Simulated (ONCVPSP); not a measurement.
**Pseudopotential generation for Bk**

- system: berkelium (Bk, Z = 97), core [Xe] 4f14 5d10, reference valence 5f9 6s2 6p6 7s1 (an ion of charge +1), valence charge 19.
- method: ONCV potential, PBE, fully relativistic, made with ONCVPSP 4.0.1

### Input
```
# ATOM AND REFERENCE CONFIGURATION
# atsym  z   nc   nv     iexc    psfile
  Bk 97.00   13    4        4      upf
#
#   n    l    f
    1    0    2.00
    2    0    2.00
    2    1    6.00
    3    0    2.00
    3    1    6.00
    3    2   10.00
    4    0    2.00
    4    1    6.00
    4    2   10.00
    4    3   14.00
    5    0    2.00
    5    1    6.00
    5    2   10.00
    5    3    9.00
    6    0    2.00
    6    1    6.00
    7    0    1.00
#
# PSEUDOPOTENTIAL AND OPTIMIZATION
# lmax
    3
#
#   l,   rc,      ep,       ncon, nbas, qcut
    0    2.00    0.00    5    9    5.50
    1    2.00    0.00    5    9    7.70
    2    1.65    0.07    4    7    6.10
    3    1.65    0.00    4    9    9.50
#
# LOCAL POTENTIAL
# lloc, lpopt,  rc(5),   dvloc0
    2    5    1.65    0.00
#
# VANDERBILT-KLEINMAN-BYLANDER PROJECTORs
# l, nproj, debl
    0    2    0.90
    1    1    2.50
    2    0    2.10
    3    2    0.40
#
# MODEL CORE CHARGE
# icmod, fcfact, rcfact
    1    0.50    0.00
#
# LOG DERIVATIVE ANALYSIS
# epsh1, epsh2, depsh
   -4.00    5.00    0.02
#
# OUTPUT GRID
# rlmax, drl
    6.00    0.01
#
# TEST CONFIGURATIONS
# ncnf
    4
# nvcnf
#   n    l    f
    4
    5    3    9.00
    6    0    2.00
    6    1    6.00
    7    0    2.00
#
    4
    5    3    9.00
    6    0    2.00
    6    1    6.00
    7    0    0.00
#
    4
    5    3    8.00
    6    0    2.00
    6    1    6.00
    7    0    0.00
#
    4
    5    3   10.00
    6    0    2.00
    6    1    6.00
    7    0    0.00
#
```

Run as:
```bash
oncvpspr.x < Bk.dat > Bk.out
```

### Log (extracts)
```
ONCVPSP  (Optimized Norm-Conservinng Vanderbilt PSeudopotential)
relativistic version 4.0.1

#   n    l    f        energy (Ha)
    1    0    2.00    -4.8515126D+03
    2    0    2.00    -9.2483595D+02
    2    1    6.00    -7.0900253D+02    -8.9284357D+02
    3    0    2.00    -2.3749113D+02
    3    1    6.00    -1.8007591D+02    -2.2303148D+02
    3    2   10.00    -1.4941146D+02    -1.5783851D+02
    4    0    2.00    -6.2494491D+01
    4    1    6.00    -4.4397983D+01    -5.5894319D+01
    4    2   10.00    -3.2029131D+01    -3.4099286D+01
    4    3   14.00    -1.7901660D+01    -1.8464862D+01
    5    0    2.00    -1.4338068D+01
    5    1    6.00    -8.7900376D+00    -1.1679761D+01
    5    2   10.00    -4.5044869D+00    -4.9338185D+00
    5    3    9.00    -3.4236286D-01    -3.9596536D-01
    6    0    2.00    -2.2306694D+00
    6    1    6.00    -1.0104542D+00    -1.4561235D+00
    7    0    1.00    -3.4024643D-01

Reference configufation results
  iterations    28
  all-electron total energy (Ha)   -3.22288795D+04

Begin loop to  construct optimized pseudo wave functions
and semi-local pseudopoentials for all angular momenta

Calculating optimized projector #   1

 for l=   0

    Fraction of norm inside rc  0.930484
    Optimizing pswf for qcut=   5.50 a_B^-1,  ecut=  15.14 Ha
    Residual kinetic energy error=  3.03D-04 Ha

    Energy error per electron        Cutoff
         Ha          eV             Ha
         0.01000     0.27211       10.69
         0.00100     0.02721       13.64
         0.00010     0.00272       32.81
         0.00001     0.00027       56.70

Calculating optimized projector #   2

 for l=   0

    Fraction of norm inside rc  0.060808
    Optimizing pswf for qcut=   5.50 a_B^-1,  ecut=  15.14 Ha
    Residual kinetic energy error=  1.15D-04 Ha

    Energy error per electron        Cutoff
         Ha          eV             Ha
         0.01000     0.27211        8.74
         0.00100     0.02721       12.48
         0.00010     0.00272       15.69
         0.00001     0.00027       37.11

Calculating optimized projector #   1

 for l=   1

    Fraction of norm inside rc  0.701731
    Optimizing pswf for qcut=   7.69 a_B^-1,  ecut=  29.59 Ha
    Residual kinetic energy error=  5.42D-07 Ha
 ERROR pspot:  first pseudo wave function has node,          program will stop
 ERROR pspot: try changing psp parameters for this l
```

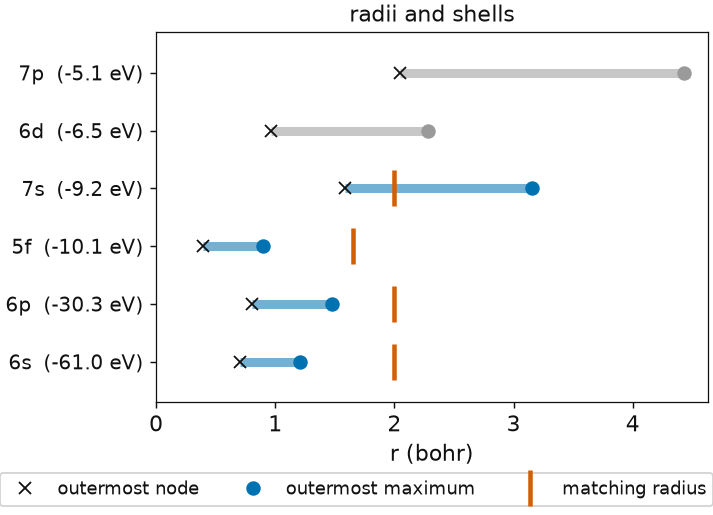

*Outer shells of the all-electron reference atom: each bar runs from the outermost node (or the nucleus) to the outermost maximum of u(r); the tick is the radius chosen for the pseudo-wave. Shells without a tick have no pseudo-wave of their own. Levels, nodes and maxima are from ld1.x, scalar-relativistic.*

- Radii against the shells: 6s: 2.00 bohr, outside the maximum; 6p: 2.00 bohr, outside the maximum; 5f: 1.65 bohr, outside the maximum; 7s: 2.00 bohr, between node and maximum.

### Outcome

```
 quantity                      value
  outcome        ended with an error
 hardware  1 CPU thread, shared host
wall time                      1.1 s
```

### What went wrong

The generator stopped with the message “ERROR pspot: first pseudo wave function has node, program will stop”. In words: the optimised pseudo-wave of the first projector has a node, so the radial equation cannot be inverted for a potential. It was at work on the p channel when it stopped.
